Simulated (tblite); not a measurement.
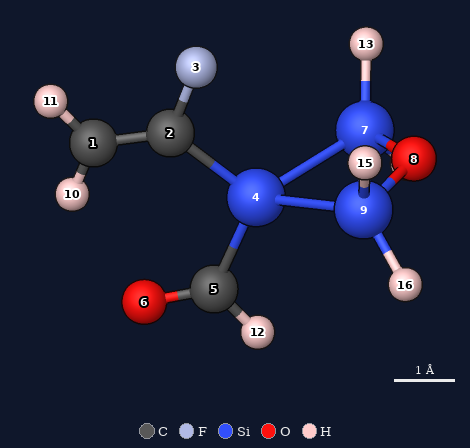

*The input geometry (ball-and-stick view, seen at a tilt; atoms are numbered from 1 in the order of the input).*

**C3H7FO2Si3: frequency calculation**

- system: C3H7FO2Si3, SMILES C=C(F)[Si]1(C=O)[SiH2]O[SiH2]1
- method: GFN2-xTB harmonic vibrations, gas phase (tblite 0.8.0)

It belongs to a series of runs on one base structure; here: H on Si replaced by CHO.

### Input
```
{"job": {"kind": "ir", "xc": "GFN2-xTB", "basis": "xTB"}, "charge": 0, "multiplicity": 1}
C      2.652612     0.908462    -0.698344
C      1.353981     1.034155    -0.483282
F      0.790366     2.276835    -0.596865
Si     0.069037    -0.281334    -0.006369
C      0.939538    -1.982099     0.066716
O      2.112769    -2.154399    -0.158060
Si    -1.452967     0.314623     1.710817
O     -2.595116     0.277902     0.508011
Si    -2.062307    -0.074268    -1.023593
H      3.110576    -0.058612    -0.615329
H      3.275807     1.747872    -0.959996
H      0.306735    -2.852924     0.339807
H     -1.445911     1.672652     2.240922
H     -1.885706    -0.655270     2.713474
H     -2.366409     1.087349    -1.850119
H     -2.810604    -1.251998    -1.454434
```

The first line tells a small driver script what to run in tblite; the rest is the geometry in Å.

Hardware: 1 CPU thread, shared host.

Launched with:
```bash
OMP_NUM_THREADS=1 python <driver script> task.json out
```

### Output
```
mode    cm-1     km/mol
  1      38.4      0.95
  2      55.1      2.05
  3      58.4      3.88
  4      78.6     11.19
  5     119.7      9.12
  6     126.3      3.26
  7     137.2      0.75
  8     237.1      5.60
  9     259.7      5.19
 10     322.2      3.44
 11     331.4     30.61
 12     334.9      0.13
 13     360.2      7.88
 14     384.4     20.96
 15     386.5      4.70
 16     475.1     33.59
 17     543.0      0.61
 18     564.8      0.11
 19     580.3     85.78
 20     617.8     24.29
 21     642.3     85.33
 22     689.1     89.86
 23     726.7      0.27
 24     742.3    760.18
 25     745.1    163.11
 26     769.9    273.75
 27     794.1     14.79
 28     850.7    288.54
 29     895.6     47.92
 30     914.2     49.04
 31    1126.7     62.10
 32    1351.8     32.15
 33    1361.2      6.55
 34    1652.3     12.19
 35    1701.6    447.59
 36    2247.7     86.02
 37    2254.1    594.03
 38    2277.7    168.46
 39    2283.6    259.92
 40    2688.5    144.73
 41    3099.4      9.92
 42    3168.2      7.62
```

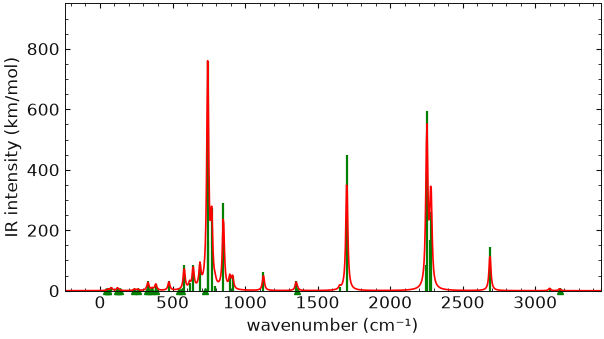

*Harmonic infrared spectrum, unscaled: sticks (degenerate modes added up, dark ones marked on the axis) with a Lorentzian envelope of 16 cm⁻¹ full width, scaled to the tallest stick.*

42 modes from 38 to 3168 cm⁻¹, none imaginary. The strongest line is at 742 cm⁻¹ (760 km/mol).

### Summary

| quantity | value |
| --- | --- |
| outcome | converged |
| total energy | −762.5202 eV |
| zero-point energy | 55.7450 kcal/mol |
| wall time | 1.4 s |
| peak memory | 0.18 GiB |

Hardware: one thread of Arm Neoverse N1. The machine was shared with other jobs.
